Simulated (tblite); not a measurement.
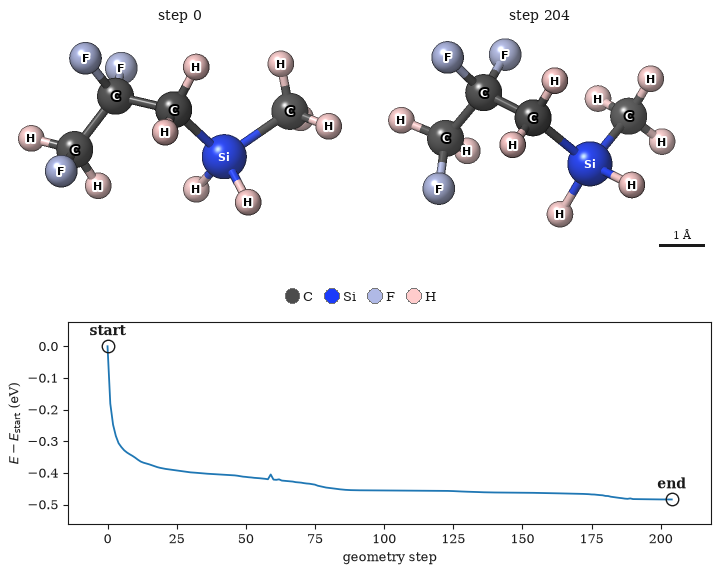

First and last geometry of a relaxation of C$_{4}$H$_{9}$F$_{3}$Si, with the history of the run. A ball-and-stick model, seen at a tilt.

Level of theory: GFN2-xTB geometry optimisation, gas phase in tblite 0.8.0. 

What do the curves and the structures tell?

Answer. It converged. The energy falls by 0.484 eV in 204 geometry steps. The largest move after the best rigid fit is that of an H atom, 1.81 Å. By element the largest moves are H 1.81 Å, F 1.06 Å, C 0.60 Å, Si 0.45 Å. Among the contacts that change: C–Si 1.829 → 1.915 Å, C–F 1.402 → 1.364 Å, C–H 1.121 → 1.091 Å, C–Si 1.882 → 1.895 Å. Among the angles between lasting bonds that change: C–Si–H 114.6° → 109.3°, C–Si–H 105.8° → 111.0°, F–C–C 103.8° → 108.9°. Among other motions, groups turn about C–Si by about 55°, C–Si by about 45°, C–C by about 30°. The run took 2.2 s on 1 thread of Arm Neoverse N1 (shared host).

```json
{"step": "0", "E − E(0), eV": "0.0000"}
{"step": "1", "E − E(0), eV": "-0.1812"}
{"step": "2", "E − E(0), eV": "-0.2477"}
{"step": "3", "E − E(0), eV": "-0.2832"}
{"step": "4", "E − E(0), eV": "-0.3063"}
{"step": "5", "E − E(0), eV": "-0.3185"}
{"step": "6", "E − E(0), eV": "-0.3284"}
{"step": "7", "E − E(0), eV": "-0.3355"}
{"step": "8", "E − E(0), eV": "-0.3411"}
{"step": "9", "E − E(0), eV": "-0.3462"}
{"step": "10", "E − E(0), eV": "-0.3520"}
{"step": "20", "E − E(0), eV": "-0.3860"}
{"step": "30", "E − E(0), eV": "-0.3984"}
{"step": "41", "E − E(0), eV": "-0.4049"}
{"step": "51", "E − E(0), eV": "-0.4138"}
{"step": "61", "E − E(0), eV": "-0.4220"}
{"step": "71", "E − E(0), eV": "-0.4324"}
{"step": "81", "E − E(0), eV": "-0.4485"}
{"step": "92", "E − E(0), eV": "-0.4551"}
{"step": "102", "E − E(0), eV": "-0.4557"}
{"step": "112", "E − E(0), eV": "-0.4562"}
{"step": "122", "E − E(0), eV": "-0.4568"}
{"step": "133", "E − E(0), eV": "-0.4604"}
{"step": "143", "E − E(0), eV": "-0.4621"}
{"step": "153", "E − E(0), eV": "-0.4630"}
{"step": "163", "E − E(0), eV": "-0.4647"}
{"step": "173", "E − E(0), eV": "-0.4669"}
{"step": "184", "E − E(0), eV": "-0.4780"}
{"step": "194", "E − E(0), eV": "-0.4836"}
{"step": "204", "E − E(0), eV": "-0.4840"}
```
